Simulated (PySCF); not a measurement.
NMR shielding calculation of C$_{4}$H$_{2}$F$_{4}$

System: C$_{4}$H$_{2}$F$_{4}$.
Method: GIAO PBE0/pcSseg-1 NMR shielding, non-relativistic, gas phase (PySCF 2.14.0).

The geometry comes from this level: GFN2-xTB. Figures and captions count atoms from 1; the log counts them from 0 in places.

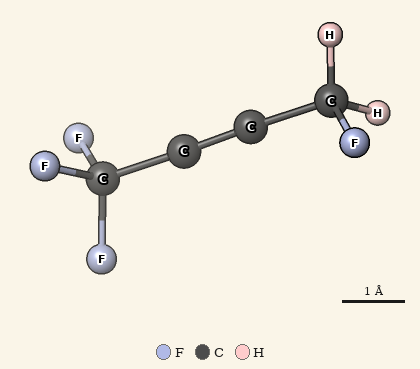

**Figure 1.** The input geometry (ball-and-stick view, seen at a tilt).

### The input
```
{"job": {"kind": "nmr", "xc": "PBE0", "basis": "pcSseg-1", "pop": false}, "charge": 0, "multiplicity": 1}
F      2.647257     0.457014    -0.657168
C      2.058502     0.087945     0.523040
C      0.620173     0.013388     0.383167
C     -0.565580    -0.028121     0.209125
C     -2.012594    -0.099459     0.055121
F     -2.376445    -0.991602    -0.876052
F     -2.613142    -0.462353     1.199644
F     -2.540312     1.078472    -0.304210
H      2.326335     0.842350     1.273340
H      2.464688    -0.892981     0.800229
```

The first line tells a small driver script what to run in PySCF; the rest is the geometry in Å.

Run as:
```bash
OMP_NUM_THREADS=1 python <driver script> task.json out
```

### Output
```
coarse grid: 9928 points
cycle   1  E = -552.0758233225  dE =  1.372e+00  |g| = 9.982e-01  |ddm| = 3.290e+00
cycle   2  E = -551.9125200780  dE =  1.633e-01  |g| = 1.474e+00  |ddm| = 1.967e+00
cycle   3  E = -552.2407152772  dE = -3.282e-01  |g| = 1.273e-01  |ddm| = 1.166e+00
cycle   4  E = -552.2419028595  dE = -1.188e-03  |g| = 1.040e-01  |ddm| = 1.556e-01
cycle   5  E = -552.2444206815  dE = -2.518e-03  |g| = 2.163e-02  |ddm| = 7.230e-02
cycle   6  E = -552.2445213826  dE = -1.007e-04  |g| = 3.020e-03  |ddm| = 2.382e-02
cycle   7  E = -552.2445230804  dE = -1.698e-06  |g| = 9.455e-04  |ddm| = 3.600e-03
final grid: 101992 points
cycle   8  E = -552.3172933312  dE = -3.968e-05  |g| = 6.740e-03  |ddm| = 5.176e-02
cycle   9  E = -552.3172877612  dE =  5.570e-06  |g| = 9.371e-03  |ddm| = 1.477e-02
cycle  10  E = -552.3173020716  dE = -1.431e-05  |g| = 7.148e-04  |ddm| = 7.959e-03
cycle  11  E = -552.3173021598  dE = -8.818e-08  |g| = 2.447e-04  |ddm| = 8.780e-04
cycle  12  E = -552.3173021634  dE = -3.655e-09  |g| = 1.942e-04  |ddm| = 2.550e-04
cycle  13  E = -552.3173021720  dE = -8.602e-09  |g| = 2.940e-05  |ddm| = 1.362e-04
cycle  14  E = -552.3173021722  dE = -1.836e-10  |g| = 7.107e-06  |ddm| = 2.670e-05
```

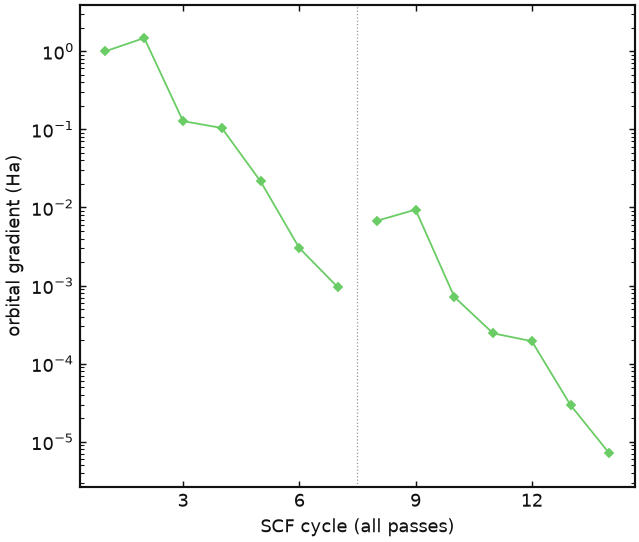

**Figure 2.** Convergence of the self-consistent field: orbital gradient against the SCF cycle. The dotted line marks the change from a coarse to the final integration grid. The first 7 cycles use a coarse grid, the final grid takes over at cycle 8, and the field converges after 14 cycles in all.

```
converged SCF energy = -552.3173021722

GIAO shielding tensors (ppm)
atom      isotropic    diamagn.    paramagn.     s11        s22        s33       span
  0 F      427.440     471.838     -44.398    395.493    413.954    472.872     77.379
  1 C      114.810     242.585    -127.775     85.522     89.819    169.089     83.567
  2 C       97.157     263.076    -165.919     12.366     16.541    262.564    250.197
  3 C      102.268     254.760    -152.492     24.502     29.547    252.756    228.254
  4 C       63.508     244.566    -181.057     54.705     67.393     68.426     13.721
  5 F      235.394     473.326    -237.932    147.492    219.894    338.796    191.304
  6 F      233.933     472.600    -238.667    145.541    215.293    340.966    195.425
  7 F      235.653     472.999    -237.346    147.742    220.384    338.834    191.093
  8 H       26.253      26.450      -0.197     21.711     26.661     30.388      8.677
  9 H       26.255      26.606      -0.351     21.719     26.653     30.395      8.676
```

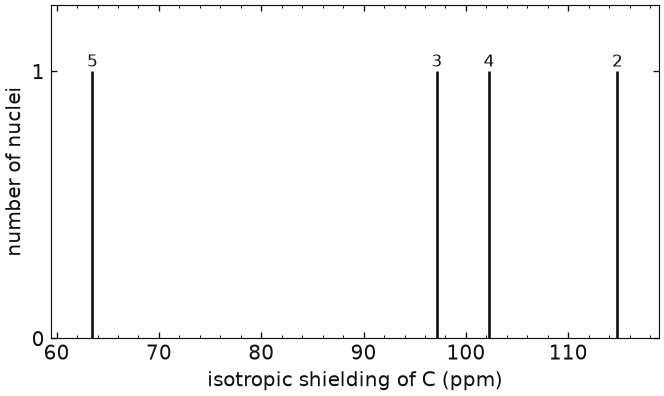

**Figure 3.** Isotropic shieldings of the carbon nuclei in this fixed geometry, labelled by atom number; shielding grows to the right, so chemical shift grows to the left. The least shielded is C5 (63.5 ppm), the most shielded C2 (114.8 ppm).

### Key numbers

| quantity | value |
| --- | --- |
| outcome | converged |
| total energy | −552.317302 hartree |
| HOMO | −9.07 eV |
| LUMO | −0.91 eV |
| dipole moment | 2.76 D |
| isotropic shielding, F | 233.9 to 427.4 ppm |
| isotropic shielding, C | 63.5 to 114.8 ppm |
| isotropic shielding, H | 26.3 ppm |
| hardware | 1 CPU thread, shared host |
| wall time | 9.6 s |
| peak memory | 0.84 GiB |

### Notes

Settings chosen away from the usual ones: PBE0/pcSseg-1.

Hardware used: one thread of Arm Neoverse V2. The machine was shared with other jobs.
